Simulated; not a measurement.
**Simulated STM of Mo(110)-(2x1) missing row**

What would an STM show on Mo(110)-(2x1) missing row at several biases?

Main program and level: unnamed code; plane-wave DFT, PBE, built-in PAW, in the first sound run; inputs show where later runs differ.

### Step 1. Starting point

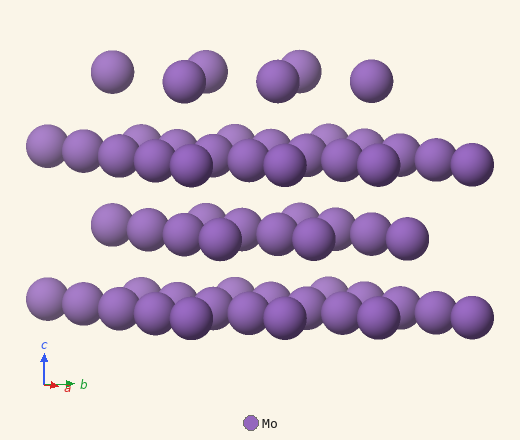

The cell as given, from the side, with the c axis up (molybdenum purple). 2×3×1 cells are drawn. Some periodic images of atoms are drawn too.

The cell holds 7 atoms: 7 Mo. Cell: a = 5.456 Å, b = 2.728 Å, c = 23.682 Å, α = 90.0°, β = 90.0°, γ = 70.5°. Vacuum lies along c.

Coordinates:

```cif
data_structure
_symmetry_space_group_name_H-M 'P 1'
_symmetry_Int_Tables_number 1
_cell_length_a 5.4560
_cell_length_b 2.7280
_cell_length_c 23.6822
_cell_angle_alpha 90.000
_cell_angle_beta 90.000
_cell_angle_gamma 70.529
_cell_volume 332.32
loop_
_atom_site_label
_atom_site_type_symbol
_atom_site_fract_x
_atom_site_fract_y
_atom_site_fract_z
_atom_site_occupancy
Mo1 Mo 0.00000 0.00000 0.35892 1
Mo2 Mo 0.50000 0.00000 0.35892 1
Mo3 Mo 0.25000 0.50000 0.45297 1
Mo4 Mo 0.75000 0.50000 0.45297 1
Mo5 Mo 0.00000 0.00000 0.54703 1
Mo6 Mo 0.50000 0.00000 0.54703 1
Mo7 Mo 0.25000 0.50000 0.64108 1
```

### Step 2. Relaxing the slab

The structure is relaxed first, because levels and dipoles at a surface follow the positions of the outer atoms.

input.yaml

```yaml
crystal:
  lattice:
    - [5.4559600438, 0.0, 0.0]
    - [0.909326674, 2.5719642299, 0.0]
    - [0.0, 0.0, 23.6821590822]
  atoms:
    - { symbol: Mo, position: [0.0, 0.0, 0.3589199773] }
    - { symbol: Mo, position: [0.5, 0.0, 0.3589199773] }
    - { symbol: Mo, position: [0.25, 0.5, 0.4529733258] }
    - { symbol: Mo, position: [0.75, 0.5, 0.4529733258] }
    - { symbol: Mo, position: [0.0, 0.0, 0.5470266742] }
    - { symbol: Mo, position: [0.5, 0.0, 0.5470266742] }
    - { symbol: Mo, position: [0.25, 0.5, 0.6410800227] }
kpoints:
  mp_grid: { grid: [6, 11, 1] }
hamiltonian:
  xc: pbe
scf:
  occupations: { method: fermi_dirac, width: 0.1 }
  convergence: { dr2_threshold: 1.0e-08 }
efield:
  axis: 3
  dipole_correction: true
  ramp_position: 0.97
  ramp_width: 0.06
relax:
  f_tol: 0.015
  max_steps: 90
  constraints: [{ sites: [0, 1, 2, 3] }]
output:
  write_potential: true
  write_density: true
  volumetric_format: npy
```

Started as:

```console
dft run input.yaml --threads 2 --pin off --max-ram 3072MiB --backend cpu --events-out ev --progress --plain --runs-dir out
```

Numbers of over 12 decimals in the logs are rounded to 6 here.

Output:

```text
Engine: dft, aarch64-unknown-linux-gnu
Pseudopotentials: kind: paw
Pseudopotential: Mo, paw, valence charge 14, recommended cutoff 420 eV (normal), Mo.paw
Functional definition: PBE
  parameter kappa = 0.804
  parameter beta = 0.066725
  exchange = pbe_x(kappa = kappa, mu = beta*pi^2/3)
  correlation = pbe_c(beta = beta)
Crystal: 7 atoms, lattice volume = 332.321 Å³
Basis set: ecut = 420 eV, 6555 PW (Γ), exchange–correlation on 80×40×320 points (8 copies of the dense FFT grid, shifted against one another)
Bands: 59, of which v1, the nominal top of the filled ones, is band 49 counted from 1 (48 counted from 0)
Symmetry: 2 space group operations
Space group: P2 (ITA 3), of the structure as read, at distance tolerance 6.9e-5 Å
k-points: 34 of 66
Non-local potential: Mo, projectors of the file, l = 0: 3, l = 1: 2, l = 2: 2, l = 3: 1
PAW form: soft (Blöchl's): semilocal exchange-correlation on the pseudo side does not see the compensation charge
PAW one-centre angular grid: Mo, 590 points (default); XC on 64 Gauss nodes
Initial density: superposition of atomic densities (neutral atoms: chi_scale 0, normalization atom), corrected by the library's trained network
Initial wavefunctions: pseudopotential atomic-orbital guess
Functional: x = pbe(κ = 0.804, μ = 0.219515), c = pbe(β = 0.066725)
SCF iter   1: F=—  HF=-34685.957695 eV  |F-HF|=—  |Δ(HF+E_count)|=         —  Δρ=6.40e-3  dr2=1.71e0  ethr=1.77e-3  p=0.104 e·Å  D=5.64e-2 V/Å  ΔV_dip=-1.34 eV  dr2_dipole=9.15e-1  V_vac-E_F(+/−)=3.58/4.92 eV  ⟨swp⟩=8.6  Hψ=9687  notcnv=0
efield: sawtooth ramp at fractional position 0.9700 (set: `efield.ramp_position`, or a place that a band, a saddle search or an elastic batch's reference lends), width 0.0600; the density the first Hamiltonian is built on has a dipole p = 0.104 e·Å; the dipole correction subtracts the counter field D = 5.64e-2 V/Å, which shifts the + side's vacuum level by -1.34 eV against the − side's; the planar-averaged density in the ramp window peaks in size at 2.8e-5 e/Å³
preconditioner: auto → LDOS  [metal: Δε(μ)=0.011 eV  Ē_g=3.558 eV  σ=0.100 eV  W_gap=0.03  n_scr=46 (ndim 8)  ℏωp=13.2 eV  f_vac=0.571  D(μ)=6.89/eV (n_scr^D=36)  β→1.0]
SCF iter   2: F=—  HF=-34685.931415 eV  |F-HF|=—  |Δ(HF+E_count)|=   2.63e-2  Δρ=3.21e-3  dr2=1.02e-1  ethr=1.75e-3  p=0.077 e·Å  D=4.19e-2 V/Å  ΔV_dip=-0.99 eV  dr2_dipole=5.48e-3  V_vac-E_F(+/−)=3.71/4.70 eV  ⟨swp⟩=1.1  Hψ=2315  notcnv=0
SCF iter   3: F=—  HF=-34685.925268 eV  |F-HF|=—  |Δ(HF+E_count)|=   6.15e-3  Δρ=9.79e-4  dr2=1.66e-2  ethr=1.04e-4  p=0.077 e·Å  D=4.21e-2 V/Å  ΔV_dip=-1.00 eV  dr2_dipole=4.61e-3  V_vac-E_F(+/−)=3.69/4.69 eV  ⟨swp⟩=2.1  Hψ=2562  notcnv=0
SCF iter   4: F=—  HF=-34685.924558 eV  |F-HF|=—  |Δ(HF+E_count)|=   7.10e-4  Δρ=1.72e-4  dr2=3.31e-4  ethr=1.69e-5  p=0.075 e·Å  D=4.06e-2 V/Å  ΔV_dip=-0.96 eV  dr2_dipole=1.84e-4  V_vac-E_F(+/−)=3.71/4.67 eV  ⟨swp⟩=1.8  Hψ=2301  notcnv=0
SCF iter   5: F=—  HF=-34685.924555 eV  |F-HF|=—  |Δ(HF+E_count)|=   3.14e-6  Δρ=4.92e-5  dr2=3.27e-5  ethr=3.38e-7  p=0.073 e·Å  D=3.99e-2 V/Å  ΔV_dip=-0.95 eV  dr2_dipole=1.15e-5  V_vac-E_F(+/−)=3.72/4.66 eV  ⟨swp⟩=3.1  Hψ=3383  notcnv=0
SCF iter   6: F=—  HF=-34685.924475 eV  |F-HF|=—  |Δ(HF+E_count)|=   8.04e-5  Δρ=3.06e-5  dr2=1.05e-5  ethr=3.34e-8  p=0.072 e·Å  D=3.94e-2 V/Å  ΔV_dip=-0.93 eV  dr2_dipole=4.22e-7  V_vac-E_F(+/−)=3.73/4.66 eV  ⟨swp⟩=2.6  Hψ=3630  notcnv=0
SCF iter   7: F=—  HF=-34685.924475 eV  |F-HF|=—  |Δ(HF+E_count)|=   1.04e-7  Δρ=1.21e-5  dr2=1.49e-6  ethr=1.07e-8  p=0.072 e·Å  D=3.92e-2 V/Å  ΔV_dip=-0.93 eV  dr2_dipole=2.90e-8  V_vac-E_F(+/−)=3.73/4.66 eV  ⟨swp⟩=2.5  Hψ=3374  notcnv=0
SCF iter   8: F=—  HF=-34685.924668 eV  |F-HF|=—  |Δ(HF+E_count)|=   1.93e-4  Δρ=5.02e-6  dr2=2.75e-7  ethr=1.52e-9  p=0.072 e·Å  D=3.91e-2 V/Å  ΔV_dip=-0.93 eV  dr2_dipole=2.29e-9  V_vac-E_F(+/−)=3.73/4.65 eV  ⟨swp⟩=2.8  Hψ=3409  notcnv=0
SCF iter   9: F=—  HF=-34685.924668 eV  |F-HF|=—  |Δ(HF+E_count)|=   5.28e-8  Δρ=1.78e-6  dr2=4.14e-8  ethr=2.80e-10  p=0.072 e·Å  D=3.91e-2 V/Å  ΔV_dip=-0.92 eV  dr2_dipole=7.73e-9  V_vac-E_F(+/−)=3.73/4.65 eV  ⟨swp⟩=2.6  Hψ=3336  notcnv=0
SCF iter  10: F=-34685.924668 eV  HF=-34685.924668 eV  |F-HF|=5.72e-9  |Δ(HF+E_count)|=   1.84e-8  Δρ=5.49e-7  dr2=2.61e-9  ethr=1.02e-11  p=0.072 e·Å  D=3.90e-2 V/Å  ΔV_dip=-0.92 eV  dr2_dipole=2.72e-10  V_vac-E_F(+/−)=3.73/4.65 eV  ⟨swp⟩=10.5  Hψ=14614  notcnv=0
SCF 1 converged in 10 iterations: F = -34685.924668 eV  dr2 = 2.61e-9
  greatest PAW one-centre occupation: 0.998 electrons in one spin orbital (limit 2), on the Mo atom at site 6 (counted from 0), in its partial waves of l = 0
relax step   1: F+E_penalty+E_count = -34685.92466791 eV  Δ(F+E_penalty+E_count) = +0.000e0 eV  max|allowed force component| = 2.597e0 eV/Å  Δτ_max = 0.0000 Å  (10 SCF iters, accepted)
Initial density: handed on by an earlier stage of this run
Initial wavefunctions: those handed on with the density
iter 1 solved again at ethr=9.44e-4 eV; its pass at ethr=3.10e-3 eV (dr2=9.25e-1 eV) is discarded
SCF iter   1: F=—  HF=-34686.439367 eV  |F-HF|=—  |Δ(HF+E_count)|=         —  Δρ=1.05e-2  dr2=1.07e0  ethr=9.44e-4  p=0.072 e·Å  D=3.90e-2 V/Å  ΔV_dip=-0.92 eV  dr2_dipole=1.21e-1  V_vac-E_F(+/−)=3.76/4.68 eV  ⟨swp⟩=1.7  Hψ=6852  notcnv=0
efield: sawtooth ramp at fractional position 0.9700 (set: `efield.ramp_position`, or a place that a band, a saddle search or an elastic batch's reference lends), width 0.0600; the density the first Hamiltonian is built on has a dipole p = 0.072 e·Å; the dipole correction subtracts the counter field D = 3.90e-2 V/Å, which shifts the + side's vacuum level by -0.92 eV against the − side's; the planar-averaged density in the ramp window peaks in size at 1.9e-6 e/Å³
eigensolver tolerance schedule calibrated: the retry pair's looser diagonalisation under-reported the residual by θ = 0.14 (0.27/decade); ethr = c·dr2/N_el runs at the constant in force after the calibration composes with the one it found (an armed cap, an earlier calibration), c = 1.4e-2
preconditioner: auto → LDOS  [metal: Δε(μ)=0.040 eV  Ē_g=3.666 eV  σ=0.100 eV  W_gap=0.10  n_scr=46 (ndim 8)  ℏωp=13.2 eV  f_vac=0.577  D(μ)=6.42/eV (n_scr^D=36)  β→1.0]
SCF iter   2: F=—  HF=-34686.413703 eV  |F-HF|=—  |Δ(HF+E_count)|=   2.57e-2  Δρ=5.81e-3  dr2=3.74e-1  ethr=1.51e-4  p=0.083 e·Å  D=4.51e-2 V/Å  ΔV_dip=-1.07 eV  dr2_dipole=4.24e-3  V_vac-E_F(+/−)=3.54/4.61 eV  ⟨swp⟩=3.7  Hψ=4946  notcnv=0
[...]
SCF iter   5: F=—  HF=-34686.395113 eV  |F-HF|=—  |Δ(HF+E_count)|=   3.50e-4  Δρ=1.26e-4  dr2=8.11e-5  ethr=1.14e-6  p=0.073 e·Å  D=3.96e-2 V/Å  ΔV_dip=-0.94 eV  dr2_dipole=3.23e-7  V_vac-E_F(+/−)=3.68/4.62 eV  ⟨swp⟩=3.0  Hψ=3741  notcnv=0
SCF iter   6: F=—  HF=-34686.395051 eV  |F-HF|=—  |Δ(HF+E_count)|=   6.20e-5  Δρ=5.17e-5  dr2=1.84e-5  ethr=8.27e-8  p=0.072 e·Å  D=3.93e-2 V/Å  ΔV_dip=-0.93 eV  dr2_dipole=5.61e-8  V_vac-E_F(+/−)=3.69/4.62 eV  ⟨swp⟩=2.2  Hψ=3360  notcnv=0
SCF iter   7: F=—  HF=-34686.395061 eV  |F-HF|=—  |Δ(HF+E_count)|=   1.02e-5  Δρ=1.46e-5  dr2=1.08e-6  ethr=1.88e-8  p=0.072 e·Å  D=3.91e-2 V/Å  ΔV_dip=-0.93 eV  dr2_dipole=1.64e-7  V_vac-E_F(+/−)=3.69/4.62 eV  ⟨swp⟩=2.0  Hψ=2838  notcnv=0
SCF iter   8: F=—  HF=-34686.395248 eV  |F-HF|=—  |Δ(HF+E_count)|=   1.87e-4  Δρ=5.29e-6  dr2=1.49e-7  ethr=1.10e-9  p=0.072 e·Å  D=3.90e-2 V/Å  ΔV_dip=-0.92 eV  dr2_dipole=1.67e-8  V_vac-E_F(+/−)=3.69/4.62 eV  ⟨swp⟩=3.3  Hψ=4379  notcnv=0
SCF iter   9: F=—  HF=-34686.395248 eV  |F-HF|=—  |Δ(HF+E_count)|=   1.72e-7  Δρ=1.66e-6  dr2=2.23e-8  ethr=1.52e-10  p=0.072 e·Å  D=3.90e-2 V/Å  ΔV_dip=-0.92 eV  dr2_dipole=1.11e-10  V_vac-E_F(+/−)=3.69/4.62 eV  ⟨swp⟩=2.6  Hψ=3711  notcnv=0
SCF iter  10: F=-34686.395248 eV  HF=-34686.395248 eV  |F-HF|=9.44e-9  |Δ(HF+E_count)|=   2.19e-8  Δρ=6.05e-7  dr2=1.58e-9  ethr=1.02e-11  p=0.072 e·Å  D=3.90e-2 V/Å  ΔV_dip=-0.92 eV  dr2_dipole=3.35e-13  V_vac-E_F(+/−)=3.69/4.62 eV  ⟨swp⟩=10.3  Hψ=14329  notcnv=0
SCF 3 converged in 10 iterations: F = -34686.395248 eV  dr2 = 1.58e-9
relax step   3: F+E_penalty+E_count = -34686.39524850 eV  Δ(F+E_penalty+E_count) = -2.321e-2 eV  max|allowed force component| = 1.789e-1 eV/Å  Δτ_max = 0.1261 Å  (10 SCF iters, accepted)
[...]
relax step   4: F+E_penalty+E_count = -34686.40683677 eV  Δ(F+E_penalty+E_count) = -1.159e-2 eV  max|allowed force component| = 1.928e-2 eV/Å  Δτ_max = 0.0452 Å  (10 SCF iters, accepted)
SCF iter   1: F=—  HF=-34686.406737 eV  |F-HF|=—  |Δ(HF+E_count)|=         —  Δρ=1.47e-4  dr2=8.02e-5  ethr=5.81e-6  p=0.072 e·Å  D=3.89e-2 V/Å  ΔV_dip=-0.92 eV  dr2_dipole=4.61e-6  V_vac-E_F(+/−)=3.69/4.61 eV  ⟨swp⟩=2.0  Hψ=2712  notcnv=0
efield: sawtooth ramp at fractional position 0.9700 (set: `efield.ramp_position`, or a place that a band, a saddle search or an elastic batch's reference lends), width 0.0600; the density the first Hamiltonian is built on has a dipole p = 0.072 e·Å; the dipole correction subtracts the counter field D = 3.89e-2 V/Å, which shifts the + side's vacuum level by -0.92 eV against the − side's; the planar-averaged density in the ramp window peaks in size at 2.2e-6 e/Å³
preconditioner: auto → LDOS  [metal: Δε(μ)=0.018 eV  Ē_g=3.704 eV  σ=0.100 eV  W_gap=0.05  n_scr=46 (ndim 8)  ℏωp=13.2 eV  f_vac=0.581  D(μ)=6.33/eV (n_scr^D=34)  β→1.0]
SCF iter   2: F=—  HF=-34686.406701 eV  |F-HF|=—  |Δ(HF+E_count)|=   3.68e-5  Δρ=5.90e-5  dr2=2.25e-5  ethr=8.18e-8  p=0.071 e·Å  D=3.89e-2 V/Å  ΔV_dip=-0.92 eV  dr2_dipole=4.19e-8  V_vac-E_F(+/−)=3.69/4.61 eV  ⟨swp⟩=3.2  Hψ=4108  notcnv=0
SCF iter   3: F=—  HF=-34686.406692 eV  |F-HF|=—  |Δ(HF+E_count)|=   8.90e-6  Δρ=2.36e-5  dr2=5.40e-6  ethr=2.30e-8  p=0.072 e·Å  D=3.89e-2 V/Å  ΔV_dip=-0.92 eV  dr2_dipole=1.29e-8  V_vac-E_F(+/−)=3.68/4.61 eV  ⟨swp⟩=2.6  Hψ=3566  notcnv=0
SCF iter   4: F=—  HF=-34686.406884 eV  |F-HF|=—  |Δ(HF+E_count)|=   1.92e-4  Δρ=6.44e-6  dr2=2.37e-7  ethr=5.51e-9  p=0.071 e·Å  D=3.89e-2 V/Å  ΔV_dip=-0.92 eV  dr2_dipole=1.30e-8  V_vac-E_F(+/−)=3.69/4.61 eV  ⟨swp⟩=2.7  Hψ=3392  notcnv=0
SCF iter   5: F=—  HF=-34686.406884 eV  |F-HF|=—  |Δ(HF+E_count)|=   3.27e-9  Δρ=1.52e-6  dr2=1.17e-8  ethr=2.42e-10  p=0.071 e·Å  D=3.89e-2 V/Å  ΔV_dip=-0.92 eV  dr2_dipole=7.88e-11  V_vac-E_F(+/−)=3.69/4.61 eV  ⟨swp⟩=2.5  Hψ=3713  notcnv=0
SCF iter   6: F=-34686.406884 eV  HF=-34686.406884 eV  |F-HF|=4.44e-9  |Δ(HF+E_count)|=   2.13e-8  Δρ=5.35e-7  dr2=1.77e-9  ethr=1.02e-11  p=0.071 e·Å  D=3.89e-2 V/Å  ΔV_dip=-0.92 eV  dr2_dipole=8.67e-11  V_vac-E_F(+/−)=3.69/4.61 eV  ⟨swp⟩=10.2  Hψ=14426  notcnv=0
SCF 5 converged in 6 iterations: F = -34686.406884 eV  dr2 = 1.77e-9
relax step   5: F+E_penalty+E_count = -34686.40688401 eV  Δ(F+E_penalty+E_count) = -4.724e-5 eV  max|allowed force component| = 6.032e-3 eV/Å  Δτ_max = 0.0024 Å  (6 SCF iters, accepted)
NSCF: frozen V_eff on 34 k-points
the band table was solved once a step of the walk had ended and its energy, with any forces and stress, was formed, with the checks that follow a solve (8818 applications of the Hamiltonian). They found nothing against the state; the energy, forces and stress were not computed again (output.eigenvalues in the input reference)
WARN: The input density's exchange-correlation potential varies sharply where the density is thin. Do not read a vacuum level from v_tot or v_xc, or from such a field of the output density. On a cell that repeats whose density bears no net charge and no dipole along the vacuum's axis use v_es (v_loc + v_h of the components); under efield.dipole_correction with no amplitude use v_es + v_field, which holds any external [...]
SCF converged after 6 iterations
Free energy (F): -34686.406884 eV
Harris-Foulkes:  -34686.406884 eV  (|F-HF|=4.44e-9)
Internal energy: -34686.193852 eV  (E = F + TS)
E sigma→0 (E₀):  -34686.300368 eV
Entropy (-TS):   -0.213032 eV (-30.433 meV/atom)
Fermi energy:    4.224267 eV
Dipole field:    D = 0.038934 V/Å  (p = 0.071502 e·Å, saw-weighted, corrected)
Work function:   Φ+ = 3.6851 eV   Φ− = 4.6071 eV
Levels:          The Fermi level and band energies are counted from a zero that moves with the ramp; work functions are not
--- Per-component energies (eV) ---
  E_band       = -2012.788641
  E_kinetic    = 3078.022242
  E_local      = -115311.301180  (includes V_loc(G=0)·N_el)
  E_nonlocal   = 1005.882920
  E_hartree    = 55907.650419
  E_xc         = -1276.899894
  E_vxc        = -1592.766930  (∫ρ·V_xc dr)
  E_paw        = -22410.342592  (= ΣΔE_a)
  E_vpaw       = -1009.854767  (= ΣTr[D̂ρ^β])
  E_aug_tail   = 0.000298  (compensation charges beyond the density's cutoff)
  E_efield     = 0.001392  (sawtooth field / dipole correction)
  E_vefield    = 1.931657  (∫n·V_field dr)
  E_ewald      = 44320.792543
  E_smearing   = -0.213032  (= −TS)
  E_closure    = -0.000000  (closes the sum)
  Σ components = -34686.406884   (vs F -34686.406884, Δ=0.00e0)
--- Forces (eV/Å), atoms counted from 1 ---
  atom   1  Mo    -0.01424936     0.20874125     0.57685783
  atom   2  Mo     0.01424936    -0.20874125     0.57685783
  atom   3  Mo     0.00000000     0.00000000    -0.37697310
  atom   4  Mo    -0.00000000    -0.00000000    -0.77903497
  atom   5  Mo    -0.00296240    -0.00603227    -0.00120992
  atom   6  Mo     0.00296240     0.00603227    -0.00120992
  atom   7  Mo     0.00000000     0.00000000     0.00469712
  max |Σ_I F_I| component: 1.51e-5 eV/Å
--- Band table (eV; the first three rows and the last of 34) ---
  k-point 0: bands = [... 45 lower, 3.4536, 3.4858, 4.0819, 4.7003, 5.0537, 5.2474, 5.5078, 5.6689, ... 6 higher]
  k-point 1: bands = [... 45 lower, 3.1738, 3.2976, 4.0214, 4.2858, 4.5146, 4.8785, 5.1678, 5.3125, ... 6 higher]
  k-point 2: bands = [... 45 lower, 2.9480, 3.3253, 3.4285, 3.6696, 3.9974, 4.2772, 4.6174, 4.8766, ... 6 higher]
  k-point 33: bands = [... 45 lower, 3.5310, 3.5668, 3.6923, 3.7928, 4.4902, 4.5547, 5.0520, 5.2261, ... 6 higher]
--- Relaxed structure (5 steps of the walk, 5 accepted, 0 SCFs on fresh bases) ---
  F+E_penalty+E_count = -34686.40688401 eV   max|allowed force component| = 6.032e-3 eV/Å
  atoms:
    - { symbol: Mo, position: [0.0, 0.0, 0.3589199773] }
    - { symbol: Mo, position: [0.500000, 0.0, 0.3589199773] }
    - { symbol: Mo, position: [0.250000, 0.500000, 0.452973] }
    - { symbol: Mo, position: [0.75, 0.500000, 0.452973] }
    - { symbol: Mo, position: [-0.00263237, -0.011251, 0.548681] }
    - { symbol: Mo, position: [0.502632, 0.011251, 0.548681] }
    - { symbol: Mo, position: [0.250000, 0.500000, 0.629425] }
```

It took 6.9 min on 2 threads of Arm Neoverse N1, shared host; peak memory 0.81 GiB.

The steps of the relaxation:

```
step  energy less that of the first step (eV)  largest force component (eV/Å)
   1                                   0.0000                          2.5968
   2                                  -0.4474                          0.5162
   3                                  -0.4706                          0.1789
   4                                  -0.4822                          0.0193
   5                                  -0.4822                          0.0060
```

Forces are held to the 2 operations that the run works with; a distortion that breaks them can't arise in this run.

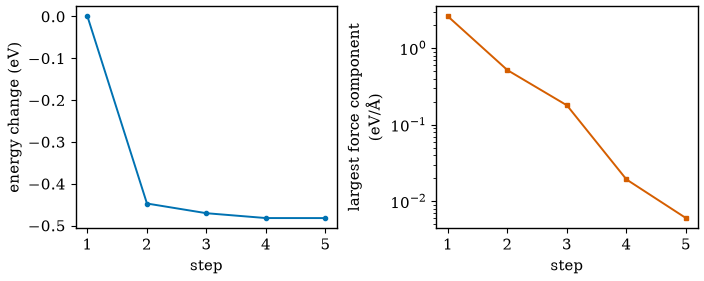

Energy and largest force along the relaxation.

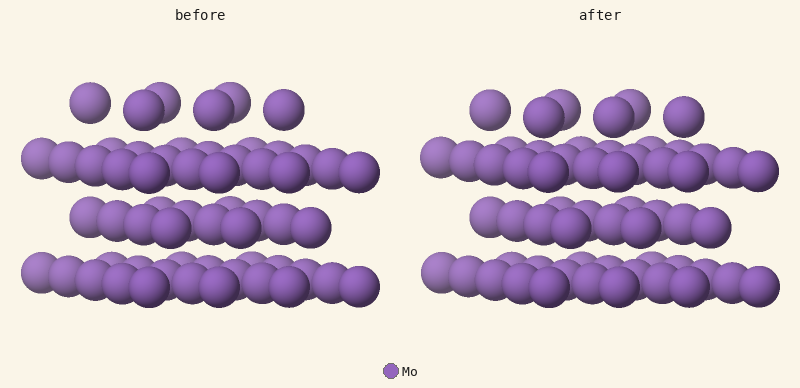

Before and after, at one scale.

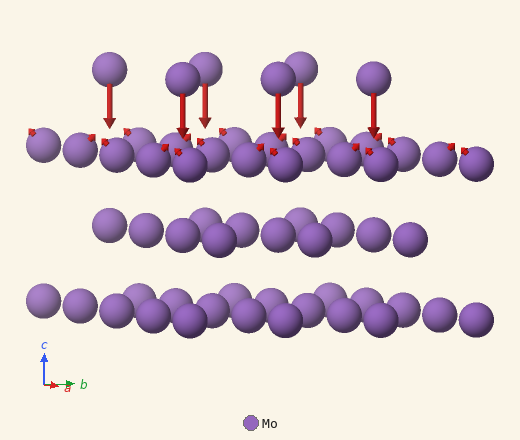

Displacements in the relaxation, exaggerated; the longest in the cell stands for 0.28 Å. 2×3×1 cells are drawn. Some periodic images of atoms are drawn too.

The atoms that moved most (Å):

```csv
atom,dx,dy,dz,length
Mo7,0.000,0.000,-0.276,0.276
Mo5,-0.025,-0.029,0.039,0.055
Mo6,0.025,0.029,0.039,0.055
```

This step gave:

| Item | Value |
| --- | --- |
| energy at zero smearing | -34686.3004 eV |
| work function, upper face | 3.685 eV |
| work function, lower face | 4.607 eV |
| dipole along the normal | 0.07150 e·Å |
| step between the vacuum levels | -0.9220 eV |

The relaxation took 5 steps and lowered the energy by 0.48 eV; the largest force on the free atoms ends at 0.0060 eV/Å.

The work function of the upper face is 3.69 eV.

[end of part 1 of 3]

[Logs are printed without paths, hosts, clocks, repeated set-up lines and the standing remarks that a program may print on its own settings, such as how far it seeks lower states.]

[Hosts, paths, dates, database ids (printed as entryN), source tags and the programs' standing remarks are cut or masked in the printed files.]
